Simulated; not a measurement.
**NaY3: candidate structures**

Aim: relax 2 candidate structures of NaY3 by the same steps and rank them by energy.

Program: an electronic-structure code. Level of theory: DFT PBE, scalar-relativistic, plane waves, PAW. These are calculated values, not measurements.

### Step 1. Starting point

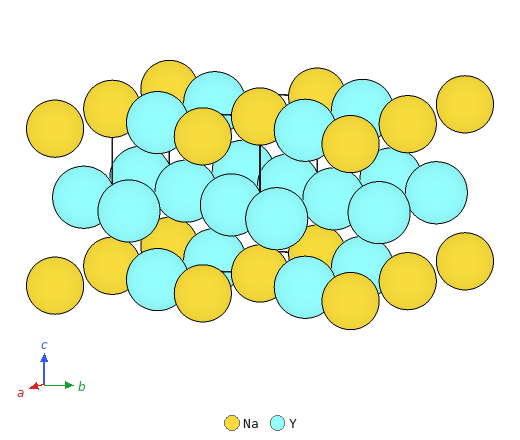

Start, viewed slightly off an axis; sodium yellow, yttrium light teal. 2×2×1 cells are drawn. Atoms on the faces are drawn again on the opposite ones.

Structure file:

```
Na Y
1.0
     4.61938    0.00000    0.00000
     0.00000    4.61938    0.00000
     0.00000    0.00000    4.61938
Na Y
1 3
Direct
  0.00000 0.00000 0.00000
  0.00000 0.50000 0.50000
  0.50000 0.00000 0.50000
  0.50000 0.50000 0.00000
```

This is candidate A: Cu3Au (L1_2) type (Pm-3m, No. 221).

### Step 2. A first look at the start (candidate A)

input.yaml

```yaml
crystal:
  lattice:
    - [4.6193840338, 0.0, 0.0]
    - [0.0, 4.6193840338, 0.0]
    - [0.0, 0.0, 4.6193840338]
  atoms:
    - { symbol: Na, position: [0.0, 0.0, 0.0] }
    - { symbol: "Y", position: [0.0, 0.5, 0.5] }
    - { symbol: "Y", position: [0.5, 0.0, 0.5] }
    - { symbol: "Y", position: [0.5, 0.5, 0.0] }
basis:
  ecutwfc: 420
kpoints:
  mp_grid: { grid: [4, 4, 4] }
hamiltonian:
  xc: pbe
scf:
  occupations: { method: gaussian, width: 0.1 }
  lower_state_search: "off"
output:
  forces: true
  stress: true
  eigenvalues: true
```

The run is started by

```
$ dft run input.yaml --threads 1 --pin off --max-ram 2560MiB --backend cpu --events-out ev --progress --plain --runs-dir out
```

What it wrote, shortened:

```text
Warning: RAYON_NUM_THREADS=1 ignored (pool sized by the plan → 1); use --threads N
[...]
Pseudopotentials: kind: paw
Pseudopotential: Na, paw, valence charge 9, recommended cutoff 420 eV (normal), Na.paw
Pseudopotential: Y, paw, valence charge 11, recommended cutoff 420 eV (normal), Y.paw
Functional definition: PBE
[...]
Crystal: 4 atoms, lattice volume = 98.572 Å³
Basis set: ecut = 420 eV, 1935 PW (Γ), exchange–correlation on 64×64×64 points (8 copies of the dense FFT grid, shifted against one another)
Bands: 26, of which v1, the nominal top of the filled ones, is band 21 counted from 1 (20 counted from 0)
Symmetry: 48 space group operations
Space group: Pm-3m (ITA 221), of the structure as read, at distance tolerance 4.6e-5 Å
[...]
SCF converged after 7 iterations
Free energy (F): -13030.231384 eV
[...]
E sigma→0 (E₀):  -13030.227809 eV
Entropy (-TS):   -0.007150 eV (-1.787 meV/atom)
Fermi energy:    10.638120 eV
[...]
--- Forces (eV/Å), atoms counted from 1 ---
  atom   1  Na    -0.00000000     0.00000000    -0.00000000
  atom   2  Y      0.00000000     0.00000000     0.00000000
  atom   3  Y      0.00000000    -0.00000000     0.00000000
  atom   4  Y      0.00000000     0.00000000    -0.00000000
[...]
--- Stress (GPa, compression-positive) ---
       13.226835      -0.000000       0.000000
        0.000000      13.226835       0.000000
        0.000000       0.000000      13.226835
  P = ⅓ Tr σ = 13.2268 GPa (132.268 kbar)
--- Band table (eV; the first three rows and the last of 10) ---
[... band rows left out ...]
[...]
```

Wall time 3.4 s (1 thread of Intel Xeon Platinum 8259CL at 2.50GHz (Skylake/Cascade Lake), shared host); peak memory 0.38 GiB.

Read-out: pressure 13.2 GPa, largest force 0.00 eV/Å, gap on this mesh none (metal). Stress or forces are large, so a loose relaxation on a coarse mesh comes first.

### Step 3. Coarse relaxation (candidate A)

Edit input.yaml of step 2 so:

```diff
@@ -23 +23,6 @@
   eigenvalues: true
+relax:
+  adjacent_minimum: "off"
+  f_tol: 0.04
+  max_steps: 70
+  cell: { stress_tol: 0.4 }
```

The run is started by

```
$ dft run input.yaml --threads 1 --pin off --max-ram 2560MiB --backend cpu --events-out ev --progress --plain --runs-dir out
```

What it wrote:

```text
Warning: RAYON_NUM_THREADS=1 ignored (pool sized by the plan → 1); use --threads N
Engine: dft, x86_64-unknown-linux-gnu
[... 4 set-up lines as earlier in the session ...]
  parameter kappa = 0.804
  parameter beta = 0.06672455060314922
  exchange = pbe_x(kappa = kappa, mu = beta*pi^2/3)
  correlation = pbe_c(beta = beta)
Crystal: 4 atoms, lattice volume = 98.572 Å³
Basis set: ecut = 420 eV, 1935 PW (Γ), exchange–correlation on 64×64×64 points (8 copies of the dense FFT grid, shifted against one another)
Bands: 26, of which v1, the nominal top of the filled ones, is band 21 counted from 1 (20 counted from 0)
[... 2 set-up lines as earlier in the session ...]
k-points: 10 of 64
Non-local potential: Na, projectors of the file, l = 0: 3, l = 1: 2, l = 2: 1
Non-local potential: Y, projectors of the file, l = 0: 3, l = 1: 2, l = 2: 2, l = 3: 1
PAW form: soft (Blöchl's): semilocal exchange-correlation on the pseudo side does not see the compensation charge
PAW one-centre angular grid: Na, 110 points (default); XC on 64 Gauss nodes
PAW one-centre angular grid: Y, 590 points (default); XC on 64 Gauss nodes
Initial density: superposition of atomic densities (neutral atoms: chi_scale 0, normalization atom), corrected by the library's trained network
Initial wavefunctions: pseudopotential atomic-orbital guess
Functional: x = pbe(κ = 0.804, μ = 0.2195149727645171), c = pbe(β = 0.06672455060314922)
SCF iter   1: F=—  HF=-13030.246265 eV  |F-HF|=—  |Δ(HF+E_count)|=         —  Δρ=4.18e-3  dr2=4.45e-2  ethr=1.77e-3  ⟨swp⟩=4.6  Hψ=994  notcnv=0
preconditioner: auto → Resta (q_TF=auto, 2.367 Å⁻¹)  ε∞=26.1  [insulator: Δε(μ)=0.238 eV  Ē_g=2.361 eV  σ=0.100 eV  W_gap=0.87  n_scr=26 (ndim 8)  ℏωp=11.8 eV  f_vac=0.000  D(μ)=1.10/eV (n_scr^D=6)  ε∞_Penn≈26.1]
SCF iter   2: F=—  HF=-13030.237129 eV  |F-HF|=—  |Δ(HF+E_count)|=   9.14e-3  Δρ=2.54e-3  dr2=1.97e-2  ethr=1.06e-4  ⟨swp⟩=1.0  Hψ=340  notcnv=0
SCF iter   3: F=—  HF=-13030.231546 eV  |F-HF|=—  |Δ(HF+E_count)|=   5.58e-3  Δρ=4.85e-4  dr2=3.73e-4  ethr=4.68e-5  ⟨swp⟩=2.0  Hψ=304  notcnv=0  defer=3
SCF iter   4: F=—  HF=-13030.231438 eV  |F-HF|=—  |Δ(HF+E_count)|=   1.08e-4  Δρ=2.17e-4  dr2=6.83e-5  ethr=8.87e-7  ⟨swp⟩=2.8  Hψ=452  notcnv=0  defer=3
SCF iter   5: F=—  HF=-13030.231385 eV  |F-HF|=—  |Δ(HF+E_count)|=   5.31e-5  Δρ=6.07e-5  dr2=3.48e-6  ethr=1.63e-7  ⟨swp⟩=2.5  Hψ=414  notcnv=0  defer=3
SCF iter   6: F=—  HF=-13030.231384 eV  |F-HF|=—  |Δ(HF+E_count)|=   9.61e-7  Δρ=2.43e-5  dr2=3.67e-7  ethr=8.28e-9  ⟨swp⟩=2.0  Hψ=464  notcnv=0  defer=3
SCF iter   7: F=-13030.231384 eV  HF=-13030.231384 eV  |F-HF|=2.92e-9  |Δ(HF+E_count)|=   1.60e-7  Δρ=4.51e-6  dr2=1.68e-8  ethr=2.38e-10  ⟨swp⟩=6.2  Hψ=1088  notcnv=0
SCF 1 converged in 7 iterations: F = -13030.231384 eV  dr2 = 1.68e-8
relax step   1: F+E_penalty+E_count = -13030.23138418 eV  Δ(F+E_penalty+E_count) = +0.000e0 eV  max|allowed force component| = 7.251e-29 eV/Å  Δτ_max = 0.0000 Å  P = +13.227 GPa  Ω = 98.572 Å³  (7 SCF iters, dr2 threshold 1.00e-7 eV, accepted)
Crystal: 4 atoms, lattice volume = 113.702 Å³
Basis set: ecut = 420 eV, 2205 PW (Γ), exchange–correlation on 64×64×64 points (8 copies of the dense FFT grid, shifted against one another)
Initial density: handed on by an earlier stage of this run
Initial wavefunctions: those handed on with the density
iter 1 solved again at ethr=9.01e-5 eV; its pass at ethr=3.10e-3 eV (dr2=3.78e-2 eV) is discarded
SCF iter   1: F=—  HF=-13031.069636 eV  |F-HF|=—  |Δ(HF+E_count)|=         —  Δρ=3.41e-3  dr2=3.80e-2  ethr=9.01e-5  ⟨swp⟩=1.0  Hψ=1337  notcnv=0
preconditioner: auto → Resta (q_TF=auto, 2.311 Å⁻¹)  ε∞=26.5  [insulator: Δε(μ)=0.197 eV  Ē_g=2.183 eV  σ=0.100 eV  W_gap=0.60  n_scr=26 (ndim 8)  ℏωp=11.0 eV  f_vac=0.000  D(μ)=1.50/eV (n_scr^D=6)  ε∞_Penn≈26.5]
SCF iter   2: F=—  HF=-13031.062700 eV  |F-HF|=—  |Δ(HF+E_count)|=   6.94e-3  Δρ=2.16e-3  dr2=1.85e-2  ethr=9.01e-5  ⟨swp⟩=1.0  Hψ=260  notcnv=0
SCF iter   3: F=—  HF=-13031.056100 eV  |F-HF|=—  |Δ(HF+E_count)|=   6.60e-3  Δρ=5.18e-4  dr2=5.62e-4  ethr=4.40e-5  ⟨swp⟩=2.0  Hψ=309  notcnv=0
SCF iter   4: F=—  HF=-13031.055920 eV  |F-HF|=—  |Δ(HF+E_count)|=   1.79e-4  Δρ=2.45e-4  dr2=7.02e-5  ethr=1.34e-6  ⟨swp⟩=2.0  Hψ=468  notcnv=0
SCF iter   5: F=—  HF=-13031.056157 eV  |F-HF|=—  |Δ(HF+E_count)|=   2.36e-4  Δρ=5.72e-5  dr2=6.02e-6  ethr=1.67e-7  ⟨swp⟩=2.0  Hψ=443  notcnv=0
SCF iter   6: F=-13031.056155 eV  HF=-13031.056155 eV  |F-HF|=2.23e-8  |Δ(HF+E_count)|=   1.79e-6  Δρ=1.06e-5  dr2=1.28e-7  ethr=9.52e-10  ⟨swp⟩=3.9  Hψ=1111  notcnv=0
SCF 2 converged in 6 iterations: F = -13031.056155 eV  dr2 = 1.28e-7
relax step   2: F+E_penalty+E_count = -13031.05615484 eV  Δ(F+E_penalty+E_count) = -8.248e-1 eV  max|allowed force component| = 2.071e-30 eV/Å  Δτ_max = 0.0000 Å  P = +4.974 GPa  Ω = 113.702 Å³  energy of the carried Pulay correction = -4.754e-4 eV  (6 SCF iters, dr2 threshold 4.00e-7 eV, accepted)
Crystal: 4 atoms, lattice volume = 125.255 Å³
Basis set: ecut = 420 eV, 2469 PW (Γ), exchange–correlation on 64×64×64 points (8 copies of the dense FFT grid, shifted against one another)
iter 1 solved again at ethr=2.64e-5 eV; its pass at ethr=3.10e-3 eV (dr2=1.11e-2 eV) is discarded
SCF iter   1: F=—  HF=-13031.266520 eV  |F-HF|=—  |Δ(HF+E_count)|=         —  Δρ=1.69e-3  dr2=1.11e-2  ethr=2.64e-5  ⟨swp⟩=1.1  Hψ=1335  notcnv=0
preconditioner: auto → Resta (q_TF=auto, 2.274 Å⁻¹)  ε∞=26.8  [insulator: Δε(μ)=0.221 eV  Ē_g=2.064 eV  σ=0.100 eV  W_gap=0.71  n_scr=26 (ndim 8)  ℏωp=10.5 eV  f_vac=0.000  D(μ)=1.88/eV (n_scr^D=6)  ε∞_Penn≈26.8]
SCF iter   2: F=—  HF=-13031.264698 eV  |F-HF|=—  |Δ(HF+E_count)|=   1.82e-3  Δρ=1.09e-3  dr2=5.45e-3  ethr=2.64e-5  ⟨swp⟩=1.0  Hψ=260  notcnv=0
SCF iter   3: F=—  HF=-13031.262916 eV  |F-HF|=—  |Δ(HF+E_count)|=   1.78e-3  Δρ=2.45e-4  dr2=1.38e-4  ethr=1.30e-5  ⟨swp⟩=2.0  Hψ=309  notcnv=0
SCF iter   4: F=—  HF=-13031.263361 eV  |F-HF|=—  |Δ(HF+E_count)|=   4.44e-4  Δρ=1.09e-4  dr2=1.42e-5  ethr=3.30e-7  ⟨swp⟩=2.0  Hψ=426  notcnv=0
SCF iter   5: F=—  HF=-13031.263355 eV  |F-HF|=—  |Δ(HF+E_count)|=   5.61e-6  Δρ=2.72e-5  dr2=1.40e-6  ethr=3.38e-8  ⟨swp⟩=2.0  Hψ=376  notcnv=0
SCF iter   6: F=-13031.263354 eV  HF=-13031.263355 eV  |F-HF|=5.88e-9  |Δ(HF+E_count)|=   5.17e-7  Δρ=5.85e-6  dr2=4.67e-8  ethr=9.52e-10  ⟨swp⟩=5.9  Hψ=1041  notcnv=0
SCF 3 converged in 6 iterations: F = -13031.263354 eV  dr2 = 4.67e-8
relax step   3: F+E_penalty+E_count = -13031.26335449 eV  Δ(F+E_penalty+E_count) = -2.072e-1 eV  max|allowed force component| = 5.152e-30 eV/Å  Δτ_max = 0.0000 Å  P = +1.038 GPa  Ω = 125.255 Å³  energy of the carried Pulay correction = -7.955e-4 eV  (6 SCF iters, dr2 threshold 4.00e-7 eV, accepted)
Crystal: 4 atoms, lattice volume = 128.700 Å³
Basis set: ecut = 420 eV, 2517 PW (Γ), exchange–correlation on 64×64×64 points (8 copies of the dense FFT grid, shifted against one another)
iter 1 solved again at ethr=1.55e-6 eV; its pass at ethr=3.10e-3 eV (dr2=6.49e-4 eV) is discarded
SCF iter   1: F=—  HF=-13031.275315 eV  |F-HF|=—  |Δ(HF+E_count)|=         —  Δρ=4.10e-4  dr2=6.75e-4  ethr=1.55e-6  ⟨swp⟩=2.0  Hψ=1369  notcnv=0
preconditioner: auto → Resta (q_TF=auto, 2.264 Å⁻¹)  ε∞=27.0  [insulator: Δε(μ)=0.218 eV  Ē_g=2.030 eV  σ=0.100 eV  W_gap=0.71  n_scr=26 (ndim 8)  ℏωp=10.4 eV  f_vac=0.000  D(μ)=1.97/eV (n_scr^D=6)  ε∞_Penn≈27.0]
SCF iter   2: F=—  HF=-13031.275212 eV  |F-HF|=—  |Δ(HF+E_count)|=   1.04e-4  Δρ=2.65e-4  dr2=3.25e-4  ethr=1.55e-6  ⟨swp⟩=1.0  Hψ=260  notcnv=0
SCF iter   3: F=—  HF=-13031.275605 eV  |F-HF|=—  |Δ(HF+E_count)|=   3.93e-4  Δρ=6.08e-5  dr2=6.45e-6  ethr=7.74e-7  ⟨swp⟩=2.0  Hψ=309  notcnv=0
SCF iter   4: F=—  HF=-13031.275604 eV  |F-HF|=—  |Δ(HF+E_count)|=   1.44e-6  Δρ=1.93e-5  dr2=6.46e-7  ethr=1.54e-8  ⟨swp⟩=2.9  Hψ=480  notcnv=0
SCF iter   5: F=-13031.275603 eV  HF=-13031.275603 eV  |F-HF|=4.37e-8  |Δ(HF+E_count)|=   2.78e-7  Δρ=8.08e-6  dr2=6.25e-8  ethr=9.52e-10  ⟨swp⟩=4.9  Hψ=898  notcnv=0
SCF 4 converged in 5 iterations: F = -13031.275603 eV  dr2 = 6.25e-8
relax step   4: F+E_penalty+E_count = -13031.27560328 eV  Δ(F+E_penalty+E_count) = -1.225e-2 eV  max|allowed force component| = 7.839e-30 eV/Å  Δτ_max = 0.0000 Å  P = +0.127 GPa  Ω = 128.700 Å³  energy of the carried Pulay correction = -8.847e-4 eV  (5 SCF iters, dr2 threshold 4.00e-7 eV, accepted)
Basis set: ecut = 420 eV, 2517 PW (Γ), exchange–correlation on 72×72×72 points (8 copies of the dense FFT grid, shifted against one another)
Initial wavefunctions: pseudopotential atomic-orbital guess (no wavefunctions were taken with the density)
iter 1 solved again at ethr=3.35e-8 eV; its pass at ethr=3.10e-3 eV (dr2=1.41e-5 eV) is discarded
SCF iter   1: F=—  HF=-13031.277486 eV  |F-HF|=—  |Δ(HF+E_count)|=         —  Δρ=3.87e-4  dr2=1.03e-5  ethr=3.35e-8  ⟨swp⟩=3.4  Hψ=1852  notcnv=0
preconditioner: auto → Resta (q_TF=auto, 2.264 Å⁻¹)  ε∞=27.0  [insulator: Δε(μ)=0.215 eV  Ē_g=2.029 eV  σ=0.100 eV  W_gap=0.69  n_scr=26 (ndim 8)  ℏωp=10.4 eV  f_vac=0.000  D(μ)=1.93/eV (n_scr^D=6)  ε∞_Penn≈27.0]
SCF iter   2: F=—  HF=-13031.278139 eV  |F-HF|=—  |Δ(HF+E_count)|=   6.53e-4  Δρ=1.89e-4  dr2=1.75e-6  ethr=2.44e-8  ⟨swp⟩=2.0  Hψ=444  notcnv=0
SCF iter   3: F=—  HF=-13031.278360 eV  |F-HF|=—  |Δ(HF+E_count)|=   2.22e-4  Δρ=5.01e-5  dr2=1.92e-7  ethr=4.18e-9  ⟨swp⟩=2.0  Hψ=461  notcnv=0
SCF iter   4: F=—  HF=-13031.278377 eV  |F-HF|=—  |Δ(HF+E_count)|=   1.65e-5  Δρ=3.21e-6  dr2=4.18e-9  ethr=4.56e-10  ⟨swp⟩=2.0  Hψ=474  notcnv=0
SCF iter   5: F=-13031.278377 eV  HF=-13031.278377 eV  |F-HF|=1.09e-11  |Δ(HF+E_count)|=   4.44e-8  Δρ=3.21e-7  dr2=2.36e-10  ethr=6.10e-12  ⟨swp⟩=4.2  Hψ=786  notcnv=0
SCF 5 converged in 5 iterations: F = -13031.278377 eV  dr2 = 2.36e-10
relax step   5: F+E_penalty+E_count = -13031.27837691 eV  Δ(F+E_penalty+E_count) = -2.774e-3 eV  max|allowed force component| = 6.393e-30 eV/Å  Δτ_max = 0.0000 Å  P = +0.180 GPa  Ω = 128.700 Å³  stress off target by 1.80e-1 GPa  SCF on the basis re-selected at this cell (its energy is not comparable with the rows above)  (5 SCF iters)
basis re-selected at this cell: Δ(F+E_penalty+E_count) = -2.774e-3 eV, ΔP = +0.053 GPa vs the last step (what re-selecting the basis moved, of the pressure what is left beyond the Pulay correction that the steps carried, after the strain that the cell walked since its last selection, with what the two solves' SCF thresholds leave and, on support functions, any second-order correction that the steps lacked; it is no measure of the basis error at this ecutwfc). The dense FFT grid was sized anew with the basis: this SCF ran on 36×36×36 points, the steps before it on 32×32×32, so part of this shift can come from that change (see relax.cell in the input reference). This SCF's stress stands 1.80e-1 GPa from its target on what of the cell is left free (relax.cell.stress_tol is 4.00e-1 GPa) and its largest allowed force component is 6.39e-30 eV/Å (relax.f_tol is 4.00e-2 eV/Å): within both
SCF converged after 5 iterations
Free energy (F): -13031.278377 eV
Harris-Foulkes:  -13031.278377 eV  (|F-HF|=1.09e-11)
Internal energy: -13031.268733 eV  (E = F + TS)
E sigma→0 (E₀):  -13031.273555 eV
Entropy (-TS):   -0.009644 eV (-2.411 meV/atom)
Fermi energy:    7.822989 eV
--- Per-component energies (eV) ---
  E_band       = -599.588642
  E_kinetic    = 1032.833045
  E_local      = -3228.625433  (includes V_loc(G=0)·N_el)
  E_nonlocal   = 266.579486
  E_hartree    = 1086.492693
  E_xc         = -556.363966
  E_vxc        = -643.836250  (∫ρ·V_xc dr)
  E_paw        = -8739.209349  (= ΣΔE_a)
  E_vpaw       = -199.524744  (= ΣTr[D̂ρ^β])
  E_aug_tail   = -0.000023  (compensation charges beyond the density's cutoff)
  E_ewald      = -2892.975187
  E_smearing   = -0.009644  (= −TS)
  E_closure    = -0.000000  (closes the sum)
  Σ components = -13031.278377   (vs F -13031.278377, Δ=0.00e0)
--- Forces (eV/Å), atoms counted from 1 ---
  atom   1  Na     0.00000000    -0.00000000     0.00000000
  atom   2  Y      0.00000000     0.00000000     0.00000000
  atom   3  Y     -0.00000000    -0.00000000    -0.00000000
  atom   4  Y     -0.00000000    -0.00000000     0.00000000
  max |Σ_I F_I| component: 5.98e-30 eV/Å
--- Stress (GPa, compression-positive) ---
        0.179842       0.000000      -0.000000
        0.000000       0.179842      -0.000000
       -0.000000      -0.000000       0.179842
  P = ⅓ Tr σ = 0.1798 GPa (1.798 kbar)
--- Band table (eV; the first three rows and the last of 10) ---
  k-point 0: bands = ["-43.8720", "-35.1412", "-35.0739", "-35.0739", "-15.8155", "-15.8155", "-15.8155", "-15.2869", "-15.2869", "-15.2869", "-15.0842", "-15.0842", "-15.0842", "-14.8951", "-14.8951", "-14.8951", "3.2962", "6.0498", "6.9386", "6.9386", "7.4547", "7.4547", "7.4547", "9.7981", "9.7981", "9.7981"]
  k-point 1: bands = ["-43.8720", "-35.1326", "-35.0825", "-35.0738", "-15.8134", "-15.8134", "-15.8124", "-15.2586", "-15.2586", "-15.2423", "-15.0950", "-15.0950", "-15.0878", "-14.9546", "-14.9165", "-14.9165", "3.7685", "6.1871", "6.6972", "7.4081", "7.6281", "7.6444", "7.6444", "9.2070", "9.2070", "9.4121"]
  k-point 2: bands = ["-43.8720", "-35.1188", "-35.0963", "-35.0738", "-15.8114", "-15.8114", "-15.8095", "-15.2198", "-15.2198", "-15.1601", "-15.1154", "-15.1154", "-15.0914", "-15.0514", "-14.9389", "-14.9389", "4.7942", "5.2684", "6.9542", "7.8596", "7.9314", "7.9314", "8.1637", "8.7555", "8.7555", "9.5050"]
  k-point 9: bands = ["-43.8720", "-35.0960", "-35.0960", "-35.0960", "-15.8205", "-15.8205", "-15.8205", "-15.3811", "-15.2769", "-15.2769", "-15.2769", "-14.9552", "-14.9552", "-14.9552", "-14.8778", "-14.8778", "6.1004", "6.3325", "6.3325", "6.3325", "8.3329", "8.3329", "8.3329", "8.4358", "9.2443", "9.2443"]
--- Relaxed structure (4 steps of the walk, 4 accepted, 1 SCFs on fresh bases) ---
  F+E_penalty+E_count = -13031.27837691 eV   max|allowed force component| = 6.393e-30 eV/Å   (the final SCF, on the basis selected at the relaxed cell)
  cell:  # Å, volume = 128.6997 Å³
    - [5.048849944166379, -8.355727310805038e-34, -1.348150961071065e-33]
    - [-3.5318746532226336e-33, 5.048849944166379, -5.777789833161708e-34]
    - [-8.345696425678021e-34, 7.0617431294198645e-34, 5.048849944166379]
  atoms:
    - { symbol: Na, position: [-4.169235400789961e-35, -1.8066686737046584e-34, -1.1117961068950752e-34] }
    - { symbol: Y, position: [-1.5287196469820162e-34, 0.5, 0.5] }
    - { symbol: Y, position: [0.5, 4.1692354008564996e-35, 0.5] }
    - { symbol: Y, position: [0.5, 0.5, -2.9828054164628903e-47] }
```

Run time: 13 s. Hardware: 1 thread of Intel Xeon Platinum 8259CL at 2.50GHz (Skylake/Cascade Lake), shared host; peak memory 0.42 GiB.

The steps of the relaxation:

```csv
step,energy from step 1 (eV/cell),largest force component (eV/Å),pressure (GPa),volume (Å³)
1,0.0000,0.0000,13.23,98.57
2,-0.8248,0.0000,4.97,113.70
3,-1.0320,0.0000,1.04,125.25
4,-1.0442,0.0000,0.13,128.70
5,-1.0470,0.0000,0.18,128.70
```

Step 1 is the start. Step 5 repeats the geometry before it on a plane-wave basis chosen anew for that cell, so its energy need not be comparable with the rows above.

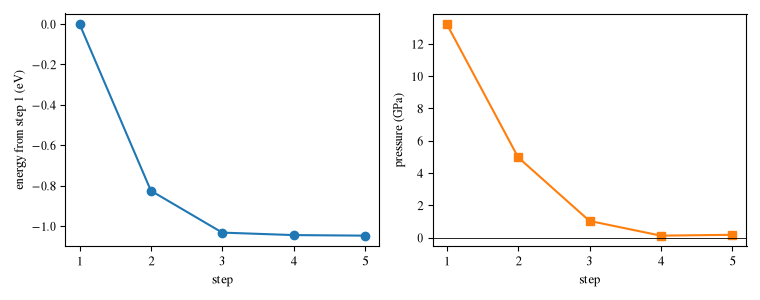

Energy and pressure along the relaxation.

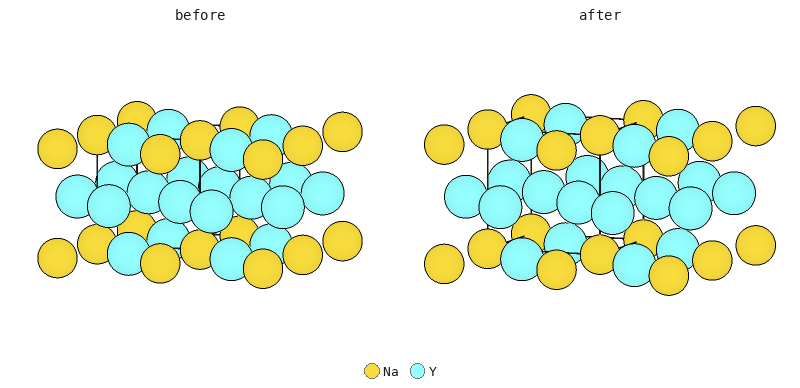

Before and after, at one scale.

|  | before | after | change |
| --- | --- | --- | --- |
| a (Å) | 4.619 | 5.049 | +9.3 % |
| b (Å) | 4.619 | 5.049 | +9.3 % |
| c (Å) | 4.619 | 5.049 | +9.3 % |
| volume (Å³/atom) | 24.64 | 32.17 | +30.6 % |
| shortest distance (Å) | 3.266 | 3.570 | +9.3 % |
| space group (0.01 Å) | Pm-3m | Pm-3m | same |

Forces and stress were held to the start's 48 operations: a distortion of lower symmetry was not tested.

[end of part 1 of 3]
